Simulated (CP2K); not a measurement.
# PM3 run of CH5BFN (SMILES BNCF)

Aim: the energy difference between two shapes of CH5BFN at PM3, from 2 runs. 

Program for the calculation: CP2K 2026.2.

2 further runs of the same task are left out: 2 set aside as unsound or not needed.

**1. Starting point**

The species is CH5BFN (9 atoms), meant as a singlet with charge 0. SMILES: `BNCF`. The shape is that of a GFN2-xTB optimisation. This is one conformer, not always the lowest.

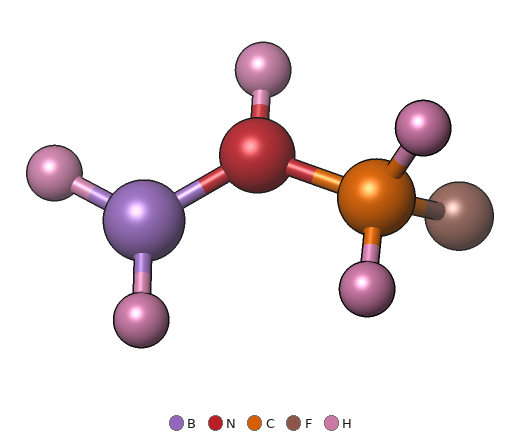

The structure, seen from a chosen angle (boron purple, nitrogen red, carbon orange, fluorine brown, hydrogen pink).

**2. Energy and gradient at PM3**

File job.inp:

```
&GLOBAL
    PROJECT job
    RUN_TYPE ENERGY_FORCE
    PRINT_LEVEL MEDIUM
&END GLOBAL
&FORCE_EVAL
    METHOD Quickstep
    &DFT
        &QS
            METHOD PM3
            EPS_DEFAULT 1.0E-10
            &SE
                &COULOMB
                    CUTOFF [angstrom] 50
                    RC_RANGE [angstrom] 0
                &END COULOMB
                &EXCHANGE
                    CUTOFF [angstrom] 50
                    RC_RANGE [angstrom] 0
                &END EXCHANGE
            &END SE
        &END QS
        &POISSON
            PERIODIC NONE
            POISSON_SOLVER ANALYTIC
        &END POISSON
        &SCF
            SCF_GUESS ATOMIC
            EPS_SCF 1.0E-07
            MAX_SCF 100
            ADDED_MOS 2
            &DIAGONALIZATION
                ALGORITHM STANDARD
            &END DIAGONALIZATION
            &MIXING
                METHOD DIRECT_P_MIXING
                ALPHA 0.4
            &END MIXING
        &END SCF
        &PRINT
            &MOMENTS
                PERIODIC F
                REFERENCE COM
                MAX_MOMENT 1
            &END MOMENTS
            &MO ON
                ENERGIES T
                OCCUPATION_NUMBERS T
                NDIGITS 6
                &EACH
                    QS_SCF 0
                &END EACH
                ADD_LAST NUMERIC
            &END MO
            &HIRSHFELD OFF
            &END HIRSHFELD
        &END PRINT
    &END DFT
    &SUBSYS
        &CELL
            ABC 12.7 13.9 12.7
            PERIODIC NONE
        &END CELL
        &COORD
            B     -0.538890     1.132700    -0.686010
            N      0.274010     0.405150     0.166350
            C      0.180920    -0.978880     0.461900
            F      1.274820    -1.660600    -0.045010
            H     -1.442940     0.595680    -1.198140
            H     -0.306870     2.266710    -0.844150
            H      1.072530     0.836550     0.611220
            H     -0.704800    -1.415350    -0.009900
            H      0.191210    -1.181960     1.543750
        &END COORD
        &TOPOLOGY
            &CENTER_COORDINATES
            &END CENTER_COORDINATES
        &END TOPOLOGY
    &END SUBSYS
    &PRINT
        &FORCES ON
        &END FORCES
    &END PRINT
&END FORCE_EVAL
```

Launch:

```
$ OMP_NUM_THREADS=1 cp2k.psmp -i job.inp -o job.out
```

The program printed:

```text
CP2K| version string:                                       CP2K version 2026.2
[...]
 GLOBAL| Method name                                                        CP2K
[...]
 GLOBAL| Run type                                                   ENERGY_FORCE
[...]
                             - Atoms:                                          9
[...]
                             - Spherical basis functions:                     21
[...]
 Number of electrons:                                                         24
[...]
     1 P_Mix/Diag. 0.40E+00    0.0     0.76138807       -26.1688576628 -2.62E+01
[...]
    23 DIIS/Diag.  0.81E-07    0.0     0.00000006       -31.4716710325 -4.97E-14
  *** SCF run converged in    23 steps ***
  Core-core repulsion energy [eV]:                           1458.50378731870205
  Core Hamiltonian energy [eV]:                             -1395.10859490392022
  Two-electron integral energy [eV]:                        -1839.56582697640260
  Electronic energy [eV]:                                   -2314.89150839212198
  Total energy [eV]:                                         -856.38772107341958
  Atomic reference energy [eV]:                               854.14837232075308
  Heat of formation [kcal/mol]:                               -51.64061311464580
[...]
 SE_DIPOLE| Moment [Debye]          0.38321078      -0.06365997      -1.35440460
 SE_DIPOLE| Derivative [a.u.]       0.00000000       0.00000000       0.00000000
 ENERGY| Total FORCE_EVAL ( QS ) energy [hartree]            -31.471671032529422
 FORCES| Atomic forces [hartree/bohr]
 FORCES|   Atom     x               y               z               |f|
 FORCES|      1 -1.53415976E-03 -4.09952035E-03 -3.65604717E-05   4.37733365E-03
 FORCES|      2  3.29284133E-02  2.85485220E-02  1.53126828E-02   4.61928216E-02
 FORCES|      3  1.38348301E-02 -4.66957682E-02 -4.36054435E-03   4.88969492E-02
 FORCES|      4 -1.74304179E-02  1.52803772E-02  6.86000885E-03   2.41737279E-02
 FORCES|      5 -9.35098117E-03 -5.61747858E-04 -7.61299704E-03   1.20712109E-02
 FORCES|      6 -1.20956088E-03  1.16813116E-02 -4.46461764E-03   1.25637927E-02
 FORCES|      7 -1.03396117E-02 -9.75004485E-04 -7.83977875E-03   1.30123147E-02
 FORCES|      8 -5.23689086E-03 -3.10731315E-03 -6.34502281E-04   6.12233730E-03
 FORCES|      9 -1.66162120E-03 -7.08566365E-05  2.77630890E-03   3.23634003E-03
 FORCES| Sum     1.66533454E-16 -3.88578059E-16  5.13478149E-16
 FORCES| Total atomic force                                       6.65121123E-16
[...]
```

It took 0.97 s on 1 thread of Intel Xeon 6975P-C (Granite Rapids), shared host; peak memory 0.18 GiB.

**3. The distorted shape at the same level**

File run.inp:

```
&GLOBAL
    PROJECT run
    RUN_TYPE ENERGY_FORCE
    PRINT_LEVEL MEDIUM
&END

&FORCE_EVAL
    METHOD Quickstep
    &DFT
        CHARGE 0
        MULTIPLICITY 1
        &QS
            METHOD PM3
            EPS_DEFAULT 1.0E-10
            &SE
                &COULOMB
                    CUTOFF [angstrom] 50
                    RC_RANGE [angstrom] 0
                &END
                &EXCHANGE
                    CUTOFF [angstrom] 50
                    RC_RANGE [angstrom] 0
                &END
            &END
        &END
        &POISSON
            PERIODIC NONE
            POISSON_SOLVER ANALYTIC
        &END
        &SCF
            SCF_GUESS ATOMIC
            EPS_SCF 1.0E-07
            MAX_SCF 100
            ADDED_MOS 2
            &DIAGONALIZATION
                ALGORITHM STANDARD
            &END
            &MIXING
                METHOD DIRECT_P_MIXING
                ALPHA 0.4
            &END
        &END
        &PRINT
            &MOMENTS
                PERIODIC F
                REFERENCE COM
                MAX_MOMENT 1
            &END
            &MO ON
                ENERGIES T
                OCCUPATION_NUMBERS T
                NDIGITS 6
                &EACH
                    QS_SCF 0
                &END
                ADD_LAST NUMERIC
            &END
            &HIRSHFELD OFF
            &END
        &END
    &END
    &SUBSYS
        &CELL
            ABC [angstrom] 12.8 13.8 12.8
            PERIODIC NONE
        &END
        &COORD
            B     -0.485584     1.041319    -0.681813
            N      0.229283     0.424585     0.217273
            C      0.104828    -1.076776     0.390022
            F      1.293203    -1.612474     0.027108
            H     -1.477780     0.612847    -1.243237
            H     -0.294016     2.166676    -0.835069
            H      1.033334     0.898738     0.511438
            H     -0.668290    -1.371481    -0.007414
            H      0.212724    -1.232012     1.544495
        &END
        &TOPOLOGY
            &CENTER_COORDINATES
            &END
        &END
    &END
    &PRINT
        &FORCES ON
        &END
    &END
&END
```

Launch:

```
$ OMP_NUM_THREADS=1 cp2k.psmp -i run.inp > run.out 2>&1
```

The program printed:

```text
CP2K| version string:                                       CP2K version 2026.2
[...]
 GLOBAL| Method name                                                        CP2K
[...]
 GLOBAL| Run type                                                   ENERGY_FORCE
[...]
                             - Atoms:                                          9
[...]
                             - Spherical basis functions:                     21
[...]
 Number of electrons:                                                         24
[...]
     1 P_Mix/Diag. 0.40E+00    0.0     0.80252995       -26.0699879410 -2.61E+01
[...]
    26 DIIS/Diag.  0.77E-07    0.0     0.00000007       -31.4299866320 -5.68E-14
  *** SCF run converged in    26 steps ***
  Core-core repulsion energy [eV]:                           1470.61239830438535
  Core Hamiltonian energy [eV]:                             -1393.32948154466249
  Two-electron integral energy [eV]:                        -1865.07269522148704
  Electronic energy [eV]:                                   -2325.86582915540566
  Total energy [eV]:                                         -855.25343085102077
  Atomic reference energy [eV]:                               854.14837232075308
  Heat of formation [kcal/mol]:                               -25.48325711331938
[...]
 SE_DIPOLE| Moment [Debye]         -0.18185346       0.64745060      -1.27217174
 SE_DIPOLE| Derivative [a.u.]       0.00000000       0.00000000       0.00000000
 ENERGY| Total FORCE_EVAL ( QS ) energy [hartree]            -31.429986632045463
 FORCES| Atomic forces [hartree/bohr]
 FORCES|   Atom     x               y               z               |f|
 FORCES|      1 -6.69765385E-02  2.69280127E-02 -5.36103289E-02   8.99168613E-02
 FORCES|      2  3.46965324E-02 -6.43858582E-02  4.09314022E-02   8.38138878E-02
 FORCES|      3  1.66093653E-01  8.99579402E-02  1.31582801E-01   2.30203315E-01
 FORCES|      4 -3.95981333E-03 -6.94428858E-03 -1.75472966E-02   1.92823983E-02
 FORCES|      5  1.17554438E-02  3.60549882E-03  2.11552627E-03   1.24765994E-02
 FORCES|      6  7.45968395E-04  1.96400237E-02 -8.67265669E-03   2.14825970E-02
 FORCES|      7  1.18964282E-02 -3.40722687E-03  9.90467449E-03   1.58504504E-02
 FORCES|      8 -1.36720435E-01 -6.47782466E-02 -7.80421816E-02   1.70233019E-01
 FORCES|      9 -1.75312393E-02 -6.15855045E-04 -2.66619402E-02   3.19152422E-02
 FORCES| Sum     1.80411242E-16 -1.22124533E-15  8.88178420E-16
 FORCES| Total atomic force                                       1.52080547E-15
[...]
```

Wall time 0.88 s (1 thread of Intel Xeon 6975P-C (Granite Rapids), shared host); peak memory 0.18 GiB.

**4. Results**

At PM3:

```
                                                  quantity           value
                                 first shape: total energy    -31.47167 Eh
                                first shape: dipole moment          1.41 D
                                  first shape: HOMO energy       -10.40 eV
                                  first shape: LUMO energy         0.82 eV
                                first shape: HOMO–LUMO gap        11.22 eV
    first shape: heat of formation at this unrelaxed shape  -51.6 kcal/mol
                     first shape: largest force on an atom      2.514 eV/Å
                             distorted shape: total energy    -31.42999 Eh
                            distorted shape: dipole moment          1.44 D
                              distorted shape: HOMO energy       -10.77 eV
                              distorted shape: LUMO energy         0.85 eV
                            distorted shape: HOMO–LUMO gap        11.62 eV
distorted shape: heat of formation at this unrelaxed shape  -25.5 kcal/mol
                 distorted shape: largest force on an atom     11.838 eV/Å
                    energy change with the atoms displaced        1.134 eV
```

**Reading.** With the atoms displaced the energy rises by 1.13 eV (109 kJ/mol). The first shape isn't relaxed at this level, so the change isn't measured from a minimum. The largest force (first shape) is 2.51 eV/Å: the shape isn't a stationary point for this species at this level.
